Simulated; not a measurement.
**Decaying states in the gap of BaSrAlSbO6**

Wanted: the relaxed cell of BaSrAlSbO6, its band edges and its decay constants. It is built by putting Al for Y in the BaSrYSbO6 structure of space group F-43m, with the volume rescaled by atomic radii. The parent structure comes from the Materials Project.

Program: an electronic-structure code. Level of theory: PBEsol DFT, plane waves, PAW files, in the first sound run; inputs show where later runs differ. Results are calculated unless marked as measured.

The structure was built from a prototype and need not be the compound's stable phase.

## 1. Set-up

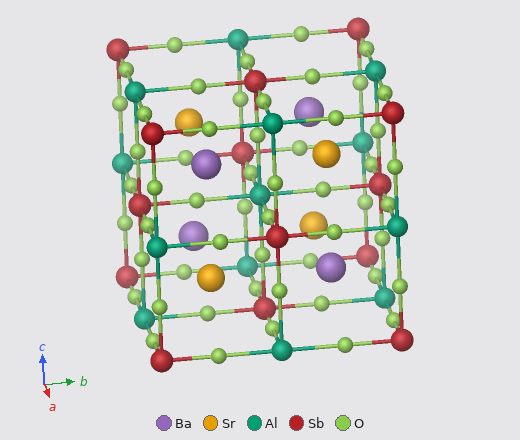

The cell as given, slightly off an axis (barium purple, strontium orange, aluminium teal, antimony red, oxygen green). This picture shows the conventional cell, with its axes. Some periodic images of atoms are drawn too.

Structure file:

```cif
data_structure
_symmetry_space_group_name_H-M 'P 1'
_symmetry_Int_Tables_number 1
_cell_length_a 5.7478
_cell_length_b 5.7478
_cell_length_c 5.7478
_cell_angle_alpha 60.000
_cell_angle_beta 60.000
_cell_angle_gamma 60.000
_cell_volume 134.27
loop_
_atom_site_label
_atom_site_type_symbol
_atom_site_fract_x
_atom_site_fract_y
_atom_site_fract_z
_atom_site_occupancy
Ba1 Ba 0.75000 0.75000 0.75000 1
Sr2 Sr 0.25000 0.25000 0.25000 1
Al3 Al 0.50000 0.50000 0.50000 1
Sb4 Sb 0.00000 0.00000 0.00000 1
O5 O 0.76308 0.23692 0.23692 1
O6 O 0.23692 0.76308 0.76308 1
O7 O 0.23692 0.76308 0.23692 1
O8 O 0.76308 0.23692 0.76308 1
O9 O 0.23692 0.23692 0.76308 1
O10 O 0.76308 0.76308 0.23692 1
```

## 2. Cell and atoms at rest

The substituted atoms don't fit the parent's cell, so cell and atoms relax together. A small smearing keeps the run stable in case the gap closes on the way.

The input, input.yaml:

```yaml
crystal:
  lattice:
    - [0.0, 4.0642806881, 4.0642806881]
    - [4.0642806881, 0.0, 4.0642806881]
    - [4.0642806881, 4.0642806881, 0.0]
  atoms:
    - { symbol: Ba, position: [0.75, 0.75, 0.75] }
    - { symbol: Sr, position: [0.25, 0.25, 0.25] }
    - { symbol: Al, position: [0.5, 0.5, 0.5] }
    - { symbol: Sb, position: [0.0, 0.0, 0.0] }
    - { symbol: O, position: [0.76308336, 0.23691664, 0.23691664] }
    - { symbol: O, position: [0.23691664, 0.76308336, 0.76308336] }
    - { symbol: O, position: [0.23691664, 0.76308336, 0.23691664] }
    - { symbol: O, position: [0.76308336, 0.23691664, 0.76308336] }
    - { symbol: O, position: [0.23691664, 0.23691664, 0.76308336] }
    - { symbol: O, position: [0.76308336, 0.76308336, 0.23691664] }
kpoints:
  mp_grid: { grid: [6, 6, 6] }
scf:
  occupations: { method: gaussian, width: 0.03 }
hamiltonian:
  xc: pbesol
output:
  forces: true
  stress: true
relax:
  f_tol: 0.02
  max_steps: 60
  cell: {}
```

Run with:

```
dft run input.yaml --threads 2 --pin off --max-ram 4096MiB --backend cpu --events-out ev --progress --plain --runs-dir out
```

Numbers of over 12 decimals in the logs are rounded to 6 here.

Log:

```text
Engine: dft, x86_64-unknown-linux-gnu
Pseudopotentials: kind: paw
Pseudopotential: Ba, paw, valence charge 10, recommended cutoff 420 eV (normal), Ba.paw
Pseudopotential: Sr, paw, valence charge 10, recommended cutoff 420 eV (normal), Sr.paw
Pseudopotential: Al, paw, valence charge 3, recommended cutoff 420 eV (normal), Al.paw
Pseudopotential: Sb, paw, valence charge 15, recommended cutoff 420 eV (normal), Sb.paw
Pseudopotential: O, paw, valence charge 6, recommended cutoff 420 eV (normal), O.paw
Functional definition: PBEsol
  exchange = pbesol_x
  correlation = pbesol_c
Crystal: 10 atoms, lattice volume = 134.271 Å³
Basis set: ecut = 420 eV, 2685 PW (Γ), exchange–correlation on 80×80×80 points (8 copies of the dense FFT grid, shifted against one another)
Bands: 47, of which v1, the nominal top of the filled ones, is band 37 counted from 1 (36 counted from 0)
Symmetry: 24 space group operations
Space group: F-43m (ITA 216), of the structure as read, at distance tolerance 5.1e-5 Å
k-points: 16 of 216 (time reversal used)
Non-local potential: Ba, projectors of the file, l = 0: 3, l = 1: 2, l = 2: 2, l = 3: 2
Non-local potential: Sr, projectors of the file, l = 0: 3, l = 1: 2, l = 2: 2
Non-local potential: Al, projectors of the file, l = 0: 2, l = 1: 2, l = 2: 1
Non-local potential: Sb, projectors of the file, l = 0: 2, l = 1: 2, l = 2: 2, l = 3: 2
Non-local potential: O, projectors of the file, l = 0: 2, l = 1: 2, l = 2: 1
PAW form: soft (Blöchl's): semilocal exchange-correlation on the pseudo side does not see the compensation charge
PAW frozen core: Ba, regenerated for the run's functional, and the local potential with it (the file was generated under x = pbe(κ = 0.804, μ = 0.219515), c = pbe(β = 0.066725))
PAW frozen core: Sr, regenerated for the run's functional, and the local potential with it (the file was generated under x = pbe(κ = 0.804, μ = 0.219515), c = pbe(β = 0.066725))
PAW frozen core: Al, regenerated for the run's functional, and the local potential with it (the file was generated under x = pbe(κ = 0.804, μ = 0.219515), c = pbe(β = 0.066725))
PAW frozen core: Sb, regenerated for the run's functional, and the local potential with it (the file was generated under x = pbe(κ = 0.804, μ = 0.219515), c = pbe(β = 0.066725))
PAW frozen core: O, regenerated for the run's functional, and the local potential with it (the file was generated under x = pbe(κ = 0.804, μ = 0.219515), c = pbe(β = 0.066725))
PAW one-centre angular grid: Ba, 194 points (default); XC on 64 Gauss nodes
PAW one-centre angular grid: Sr, 110 points (default); XC on 64 Gauss nodes
PAW one-centre angular grid: Al, 110 points (default); XC on 64 Gauss nodes
PAW one-centre angular grid: Sb, 590 points (default); XC on 64 Gauss nodes
PAW one-centre angular grid: O, 110 points (default); XC on 64 Gauss nodes
Initial density: superposition of atomic densities (neutral atoms: chi_scale 0, normalization atom), corrected by the library's trained network
Initial wavefunctions: pseudopotential atomic-orbital guess
Functional: x = pbesol(κ = 0.804, μ = 0.123457), c = pbesol(β = 0.046)
SCF iter   1: F=—  HF=-19661.178873 eV  |F-HF|=—  |Δ(HF+E_count)|=         —  Δρ=1.44e-2  dr2=2.36e-1  ethr=1.77e-3  ⟨swp⟩=8.4  Hψ=4067  notcnv=0  defer=5
preconditioner: auto → Resta (q_TF=auto, 2.470 Å⁻¹)  ε∞=3.9  [insulator: Δε(μ)=1.461 eV  Ē_g=14.733 eV  σ=0.030 eV  W_gap=1.00  n_scr=26 (ndim 8)  ℏωp=25.2 eV  f_vac=0.000  D(μ)=0.00/eV (n_scr^D=0)  ε∞_Penn≈3.9]
SCF iter   2: F=—  HF=-19661.115680 eV  |F-HF|=—  |Δ(HF+E_count)|=   6.32e-2  Δρ=2.71e-3  dr2=7.15e-3  ethr=3.19e-4  ⟨swp⟩=2.8  Hψ=1410  notcnv=0  defer=59
SCF iter   3: F=—  HF=-19661.114320 eV  |F-HF|=—  |Δ(HF+E_count)|=   1.36e-3  Δρ=1.09e-3  dr2=2.33e-3  ethr=9.66e-6  ⟨swp⟩=2.0  Hψ=1018  notcnv=0  defer=59
SCF iter   4: F=—  HF=-19661.113834 eV  |F-HF|=—  |Δ(HF+E_count)|=   4.86e-4  Δρ=2.76e-4  dr2=1.43e-4  ethr=3.14e-6  ⟨swp⟩=2.7  Hψ=1223  notcnv=0  defer=59
SCF iter   5: F=—  HF=-19661.113811 eV  |F-HF|=—  |Δ(HF+E_count)|=   2.29e-5  Δρ=3.65e-5  dr2=3.01e-6  ethr=1.93e-7  ⟨swp⟩=2.6  Hψ=1356  notcnv=0  defer=59
SCF iter   6: F=—  HF=-19661.113829 eV  |F-HF|=—  |Δ(HF+E_count)|=   1.72e-5  Δρ=7.88e-6  dr2=8.27e-8  ethr=1.35e-10  ⟨swp⟩=4.4  Hψ=3829  notcnv=0
SCF iter   7: F=-19661.113829 eV  HF=-19661.113829 eV  |F-HF|=8.80e-10  |Δ(HF+E_count)|=   5.78e-8  Δρ=1.82e-6  dr2=3.74e-9  ethr=1.12e-10  ⟨swp⟩=3.0  Hψ=2871  notcnv=0
SCF 1 converged in 7 iterations: F = -19661.113829 eV  dr2 = 3.74e-9
  greatest PAW one-centre occupation: 0.999 electrons in one spin orbital (limit 2), on the Sb atom at site 3 (counted from 0), in its partial waves of l = 2
relax step   1: F+E_penalty+E_count = -19661.11382860 eV  Δ(F+E_penalty+E_count) = +0.000e0 eV  max|allowed force component| = 3.452e0 eV/Å  Δτ_max = 0.0000 Å  P = -5.761 GPa  Ω = 134.271 Å³  (7 SCF iters, dr2 threshold 1.00e-7 eV, accepted)
Crystal: 10 atoms, lattice volume = 122.104 Å³
Basis set: ecut = 420 eV, 2421 PW (Γ), exchange–correlation on 80×80×80 points (8 copies of the dense FFT grid, shifted against one another)
Initial density: handed on by an earlier stage of this run
Initial wavefunctions: those handed on with the density
iter 1 solved again at ethr=2.13e-4 eV; its pass at ethr=3.10e-3 eV (dr2=1.58e-1 eV) is discarded
SCF iter   1: F=—  HF=-19662.876258 eV  |F-HF|=—  |Δ(HF+E_count)|=         —  Δρ=1.65e-2  dr2=1.62e-1  ethr=2.13e-4  ⟨swp⟩=3.0  Hψ=4053  notcnv=0
preconditioner: auto → Resta (q_TF=auto, 2.510 Å⁻¹)  ε∞=3.5  [insulator: Δε(μ)=2.191 eV  Ē_g=18.184 eV  σ=0.030 eV  W_gap=1.00  n_scr=26 (ndim 8)  ℏωp=28.5 eV  f_vac=0.000  D(μ)=0.00/eV (n_scr^D=0)  ε∞_Penn≈3.5]
SCF iter   2: F=—  HF=-19662.842093 eV  |F-HF|=—  |Δ(HF+E_count)|=   3.42e-2  Δρ=8.25e-3  dr2=2.99e-2  ethr=2.13e-4  ⟨swp⟩=3.1  Hψ=1306  notcnv=0
SCF iter   3: F=—  HF=-19662.837669 eV  |F-HF|=—  |Δ(HF+E_count)|=   4.42e-3  Δρ=1.55e-3  dr2=1.40e-3  ethr=4.04e-5  ⟨swp⟩=3.2  Hψ=1334  notcnv=0
SCF iter   4: F=—  HF=-19662.837542 eV  |F-HF|=—  |Δ(HF+E_count)|=   1.28e-4  Δρ=4.88e-4  dr2=1.65e-4  ethr=1.90e-6  ⟨swp⟩=2.1  Hψ=1187  notcnv=0
SCF iter   5: F=—  HF=-19662.837583 eV  |F-HF|=—  |Δ(HF+E_count)|=   4.15e-5  Δρ=8.61e-5  dr2=7.74e-6  ethr=2.23e-7  ⟨swp⟩=2.0  Hψ=1004  notcnv=0
SCF iter   6: F=-19662.837585 eV  HF=-19662.837585 eV  |F-HF|=9.07e-8  |Δ(HF+E_count)|=   1.53e-6  Δρ=2.14e-5  dr2=3.12e-7  ethr=1.35e-9  ⟨swp⟩=5.0  Hψ=3160  notcnv=0
SCF 2 converged in 6 iterations: F = -19662.837585 eV  dr2 = 3.12e-7
  greatest PAW one-centre occupation: 0.998 electrons in one spin orbital (limit 2), on the Sb atom at site 3 (counted from 0), in its partial waves of l = 2
relax step   2: F+E_penalty+E_count = -19662.83758489 eV  Δ(F+E_penalty+E_count) = -1.724e0 eV  max|allowed force component| = 8.650e-1 eV/Å  Δτ_max = 0.1088 Å  P = +0.681 GPa  Ω = 122.104 Å³  energy of the carried Pulay correction = +4.768e-2 eV  (6 SCF iters, dr2 threshold 1.00e-6 eV, accepted)
Crystal: 10 atoms, lattice volume = 121.304 Å³
iter 1 solved again at ethr=1.56e-5 eV; its pass at ethr=3.10e-3 eV (dr2=1.15e-2 eV) is discarded
SCF iter   1: F=—  HF=-19662.908563 eV  |F-HF|=—  |Δ(HF+E_count)|=         —  Δρ=4.98e-3  dr2=1.19e-2  ethr=1.56e-5  ⟨swp⟩=3.4  Hψ=3679  notcnv=0
preconditioner: auto → Resta (q_TF=auto, 2.513 Å⁻¹)  ε∞=4.0  [insulator: Δε(μ)=1.889 eV  Ē_g=15.335 eV  σ=0.030 eV  W_gap=1.00  n_scr=26 (ndim 8)  ℏωp=26.5 eV  f_vac=0.000  D(μ)=0.00/eV (n_scr^D=0)  ε∞_Penn≈4.0]
SCF iter   2: F=—  HF=-19662.906066 eV  |F-HF|=—  |Δ(HF+E_count)|=   2.50e-3  Δρ=2.38e-3  dr2=2.15e-3  ethr=1.56e-5  ⟨swp⟩=2.3  Hψ=1128  notcnv=0  defer=2
SCF iter   3: F=—  HF=-19662.905794 eV  |F-HF|=—  |Δ(HF+E_count)|=   2.72e-4  Δρ=5.17e-4  dr2=1.31e-4  ethr=2.91e-6  ⟨swp⟩=2.1  Hψ=1023  notcnv=0  defer=2
SCF iter   4: F=—  HF=-19662.905794 eV  |F-HF|=—  |Δ(HF+E_count)|=   2.19e-7  Δρ=1.44e-4  dr2=6.82e-6  ethr=1.77e-7  ⟨swp⟩=2.0  Hψ=1151  notcnv=0  defer=2
SCF iter   5: F=-19662.905794 eV  HF=-19662.905795 eV  |F-HF|=5.83e-8  |Δ(HF+E_count)|=   1.77e-7  Δρ=1.17e-5  dr2=1.79e-7  ethr=1.35e-9  ⟨swp⟩=4.9  Hψ=2747  notcnv=0
SCF 3 converged in 5 iterations: F = -19662.905794 eV  dr2 = 1.79e-7
relax step   3: F+E_penalty+E_count = -19662.90579447 eV  Δ(F+E_penalty+E_count) = -6.821e-2 eV  max|allowed force component| = 7.236e-2 eV/Å  Δτ_max = 0.0295 Å  P = +0.556 GPa  Ω = 121.304 Å³  energy of the carried Pulay correction = +5.098e-2 eV  (5 SCF iters, dr2 threshold 1.00e-6 eV, accepted)
[...]
relax step   4: F+E_penalty+E_count = -19662.90441941 eV  Δ(F+E_penalty+E_count) = +1.375e-3 eV  max|allowed force component| = 2.452e-3 eV/Å  Δτ_max = 0.0029 Å  P = -0.240 GPa  Ω = 121.939 Å³  energy of the carried Pulay correction = +4.836e-2 eV  (4 SCF iters, dr2 threshold 7.73e-7 eV, accepted)
[...]
relax step   5: F+E_penalty+E_count = -19662.90527711 eV  Δ(F+E_penalty+E_count) = -8.577e-4 eV  max|allowed force component| = 1.204e-3 eV/Å  Δτ_max = 0.0001 Å  P = +0.005 GPa  Ω = 121.762 Å³  energy of the carried Pulay correction = +4.909e-2 eV  (4 SCF iters, dr2 threshold 1.44e-7 eV, accepted)
[...]
relax step   6: F+E_penalty+E_count = -19662.87560963 eV  Δ(F+E_penalty+E_count) = +2.967e-2 eV  max|allowed force component| = 2.445e-4 eV/Å  Δτ_max = 0.0000 Å  P = -0.442 GPa  Ω = 121.762 Å³  stress off target by 4.42e-1 GPa  SCF on the basis re-selected at this cell (its energy is not comparable with the rows above)  (6 SCF iters)
[...]
relax step   7: F+E_penalty+E_count = -19662.87737973 eV  Δ(F+E_penalty+E_count) = -1.770e-3 eV  max|allowed force component| = 3.861e-5 eV/Å  Δτ_max = 0.0004 Å  P = +0.005 GPa  Ω = 121.438 Å³  energy of the carried Pulay correction = +1.326e-3 eV  (4 SCF iters, dr2 threshold 4.89e-7 eV, accepted)
iter 1 solved again at ethr=7.51e-7 eV; its pass at ethr=3.10e-3 eV (dr2=5.56e-4 eV) is discarded
SCF iter   1: F=—  HF=-19662.875975 eV  |F-HF|=—  |Δ(HF+E_count)|=         —  Δρ=2.74e-5  dr2=2.18e-7  ethr=7.51e-7  ⟨swp⟩=3.5  Hψ=5971  notcnv=0
eigensolver tolerance schedule: the retry pair's looser diagonalisation over-reported the residual by 2554.33 of it (diagonalisation noise at 1.63 of the residual, at the tolerance the schedule requests for it); recorded, not acted on — ethr = c·dr2/N_el stays at c = 1.0e-1
preconditioner: auto → Resta (q_TF=auto, 2.512 Å⁻¹)  ε∞=4.0  [insulator: Δε(μ)=1.901 eV  Ē_g=15.339 eV  σ=0.030 eV  W_gap=1.00  n_scr=26 (ndim 8)  ℏωp=26.5 eV  f_vac=0.000  D(μ)=0.00/eV (n_scr^D=0)  ε∞_Penn≈4.0]
SCF iter   2: F=—  HF=-19662.875994 eV  |F-HF|=—  |Δ(HF+E_count)|=   1.85e-5  Δρ=1.36e-5  dr2=8.02e-8  ethr=2.94e-10  ⟨swp⟩=3.6  Hψ=1991  notcnv=0
SCF iter   3: F=—  HF=-19662.875994 eV  |F-HF|=—  |Δ(HF+E_count)|=   2.61e-8  Δρ=5.96e-6  dr2=1.47e-8  ethr=1.08e-10  ⟨swp⟩=2.8  Hψ=1119  notcnv=0
SCF iter   4: F=—  HF=-19662.875994 eV  |F-HF|=—  |Δ(HF+E_count)|=   7.29e-9  Δρ=7.13e-7  dr2=4.72e-10  ethr=1.99e-11  ⟨swp⟩=2.8  Hψ=1428  notcnv=0
SCF iter   5: F=-19662.875994 eV  HF=-19662.875994 eV  |F-HF|=5.09e-11  |Δ(HF+E_count)|=  3.64e-12  Δρ=2.28e-7  dr2=6.55e-11  ethr=1.00e-12  ⟨swp⟩=5.0  Hψ=2921  notcnv=0
SCF 8 converged in 5 iterations: F = -19662.875994 eV  dr2 = 6.55e-11
relax step   8: F+E_penalty+E_count = -19662.87599372 eV  Δ(F+E_penalty+E_count) = +1.386e-3 eV  max|allowed force component| = 8.630e-6 eV/Å  Δτ_max = 0.0000 Å  P = -0.006 GPa  Ω = 121.438 Å³  stress off target by 6.42e-3 GPa  SCF on the basis re-selected at this cell (its energy is not comparable with the rows above)  (5 SCF iters)
basis re-selected at this cell: Δ(F+E_penalty+E_count) = +1.386e-3 eV, ΔP = -0.011 GPa vs the last step (what re-selecting the basis moved, of the pressure what is left beyond the Pulay correction that the steps carried, after the strain that the cell walked since its last selection, with what the two solves' SCF thresholds leave and, on support functions, any second-order correction that the steps lacked; it is no m [...]
SCF converged after 5 iterations
Free energy (F): -19662.875994 eV
Harris-Foulkes:  -19662.875994 eV  (|F-HF|=5.09e-11)
Internal energy: -19662.875994 eV  (E = F + TS)
E sigma→0 (E₀):  -19662.875994 eV
Fermi energy:    11.101737 eV
--- Per-component energies (eV) ---
  E_band       = -92.378413
  E_kinetic    = 1713.381143
  E_local      = -4155.770463  (includes V_loc(G=0)·N_el)
  E_nonlocal   = 934.211951
  E_hartree    = 1609.733423
  E_xc         = -960.664808
  E_vxc        = -995.312796  (∫ρ·V_xc dr)
  E_paw        = -13664.310143  (= ΣΔE_a)
  E_vpaw       = -808.369666  (= ΣTr[D̂ρ^β])
  E_aug_tail   = 0.014591  (compensation charges beyond the density's cutoff)
  E_ewald      = -5140.320192
  E_core_change = 0.848504  (= ΣΔE_core)
  E_smearing   = -0.000000  (= −TS)
  E_closure    = 0.000000  (closes the sum)
  Σ components = -19662.875994   (vs F -19662.875994, Δ=0.00e0)
--- Forces (eV/Å), atoms counted from 1 ---
  atom   1  Ba     0.00000000    -0.00000000     0.00000000
  atom   2  Sr    -0.00000000     0.00000000    -0.00000000
  atom   3  Al    -0.00000000    -0.00000000    -0.00000000
  atom   4  Sb    -0.00000000     0.00000000     0.00000000
  atom   5  O     -0.00000863     0.00000000     0.00000000
  atom   6  O      0.00000863    -0.00000000    -0.00000000
  atom   7  O      0.00000000    -0.00000863     0.00000000
  atom   8  O     -0.00000000     0.00000863    -0.00000000
  atom   9  O      0.00000000    -0.00000000    -0.00000863
  atom  10  O     -0.00000000     0.00000000     0.00000863
  max |Σ_I F_I| component: 1.46e-17 eV/Å
--- Stress (GPa, compression-positive) ---
       -0.006419      -0.000000      -0.000000
       -0.000000      -0.006419      -0.000000
       -0.000000      -0.000000      -0.006419
  P = ⅓ Tr σ = -0.0064 GPa (-0.064 kbar)
--- Relaxed structure (6 steps of the walk, 6 accepted, 2 SCFs on fresh bases) ---
  F+E_penalty+E_count = -19662.87599372 eV   max|allowed force component| = 8.630e-6 eV/Å   (the final SCF, on the basis selected at the relaxed cell)
  cell:  # Å, volume = 121.4379 Å³
    - [0, 3.930442, 3.930442]
    - [3.930442, 0, 3.930442]
    - [3.930442, 3.930442, 0]
  atoms:
    - { symbol: Ba, position: [0.750000, 0.750000, 0.750000] }
    - { symbol: Sr, position: [0.25, 0.25, 0.25] }
    - { symbol: Al, position: [0.5, 0.5, 0.5] }
    - { symbol: Sb, position: [-5.627044815784489e-19, 2.8527033125354955e-19, -2.9994232958803818e-19] }
    - { symbol: O, position: [0.746358, 0.253642, 0.253642] }
    - { symbol: O, position: [0.253642, 0.746358, 0.746358] }
    - { symbol: O, position: [0.253642, 0.746358, 0.253642] }
    - { symbol: O, position: [0.746358, 0.253642, 0.746358] }
    - { symbol: O, position: [0.253642, 0.253642, 0.746358] }
    - { symbol: O, position: [0.746358, 0.746358, 0.253642] }
```

Run time: 31 s. Hardware: 2 threads of Intel Xeon Platinum 8488C (Sapphire Rapids), shared host; peak memory 0.5 GiB.

Step by step:

| step | energy less that of the first step (eV) | largest force component (eV/Å) | pressure (GPa) | volume (Å³) |
| --- | --- | --- | --- | --- |
| 1 | 0.0000 | 3.4522 | -5.76 | 134.27 |
| 2 | -1.7238 | 0.8650 | 0.68 | 122.10 |
| 3 | -1.7920 | 0.0724 | 0.56 | 121.30 |
| 4 | -1.7906 | 0.0025 | -0.24 | 121.94 |
| 5 | -1.7914 | 0.0012 | 0.00 | 121.76 |
| 6* | -1.7618 | 0.0002 | -0.44 | 121.76 |
| 7 | -1.7636 | 0.0000 | 0.01 | 121.44 |
| 8* | -1.7622 | 0.0000 | -0.01 | 121.44 |

Relaxation steps marked * repeat the geometry before them on a plane-wave basis chosen anew for their cell, so energy and pressure can jump there.

The run keeps the 24 symmetry operations that it works with, so distortions that break them were not tested.

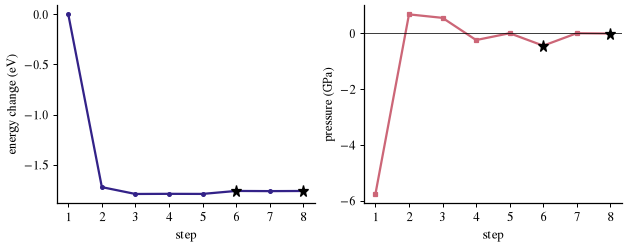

Energy and pressure along the relaxation. Stars mark steps on a basis chosen anew.

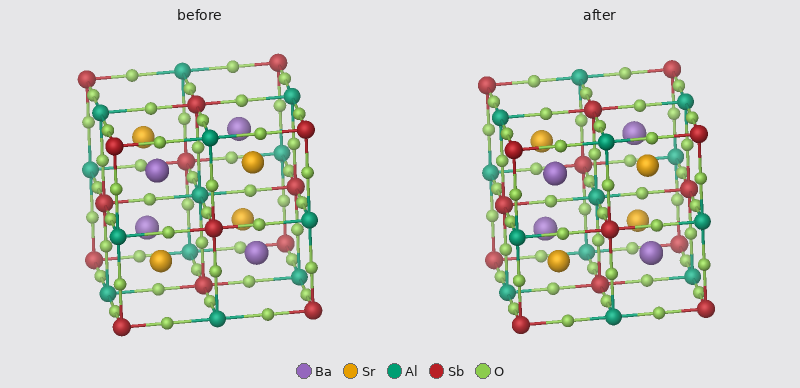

Before and after, at one scale.

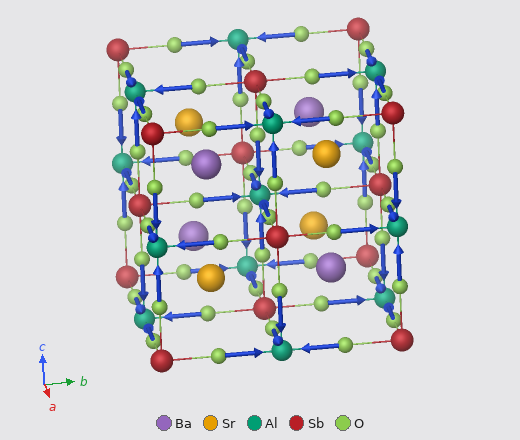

Displacements in the relaxation, exaggerated, measured against the changing cell; the longest in the cell stands for 0.13 Å. Some periodic images of atoms are drawn too.

| conventional cell, symmetrised | before | after | change |
| --- | --- | --- | --- |
| a (Å) | 8.129 | 7.861 | -3.3 % |
| b (Å) | 8.129 | 7.861 | -3.3 % |
| c (Å) | 8.129 | 7.861 | -3.3 % |
| volume (Å³/atom) | 13.43 | 12.14 | -9.6 % |

The atoms that moved most (Å, as changes of fractional coordinates times the final cell):

| atom | dx | dy | dz | length |
| --- | --- | --- | --- | --- |
| O7 | 0.000 | 0.131 | 0.000 | 0.131 |
| O5 | 0.131 | 0.000 | 0.000 | 0.131 |
| O9 | 0.000 | 0.000 | 0.131 | 0.131 |
| O8 | 0.000 | -0.131 | 0.000 | 0.131 |
| O10 | 0.000 | 0.000 | -0.131 | 0.131 |
| O6 | -0.131 | 0.000 | 0.000 | 0.131 |

This step gave:

| Property | Result |
| --- | --- |
| free energy | -19662.8760 eV |
| Fermi energy | 11.10 eV |
| pressure | -0.006419 GPa |

The largest force component on a free atom ends at 8.6e-6 eV/Å.

[end of part 1 of 3]

[Logs are printed without paths, hosts, clocks, repeated set-up lines and the standing remarks that a program may print on its own settings, such as how far it seeks lower states.]

[Hosts, paths, dates, database ids (printed as entryN), source tags and the programs' standing remarks are cut or masked in the printed files.]
